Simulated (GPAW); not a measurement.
# Where the electrons go in Ca₃TlN

Ca₃TlN, cubic, space group Pm3̄m (No. 221), with a = 4.954 Å. The map shows the electron density less that of free, spherical, neutral atoms set at the same places, in a plane through a Ca atom and its nearest N neighbour. It comes from a density by PBE in GPAW (a 550 eV cutoff and 5 × 5 × 5 k-points). The cell and the atoms were relaxed with PBE first. Red marks more electrons than in the free atoms, blue fewer; grey discs hide the 0.65 Å about each nucleus in or near the plane.

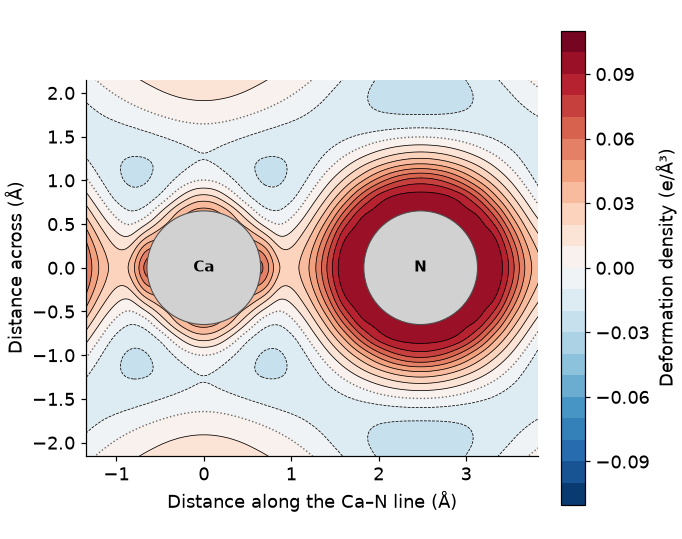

Ca and N are 2.48 Å apart. Halfway between them the deformation density is 0.043 e/Å³. Summed over the region nearest to each atom, the charges are N −0.63 e, Tl −0.07 e and Ca +0.23 e (positive: electrons lost). The structure is taken as given: this run doesn't tell whether it is the form that the compound takes at room conditions.

Unless a measurement is named, the values are calculated.

Run time: 15 s on 4 MPI ranks of Arm Neoverse V1, shared host (GPAW, SCF and density, PBE, Ca3TlN, 5 atoms, k-mesh 5×5×5, cutoff 550 eV).
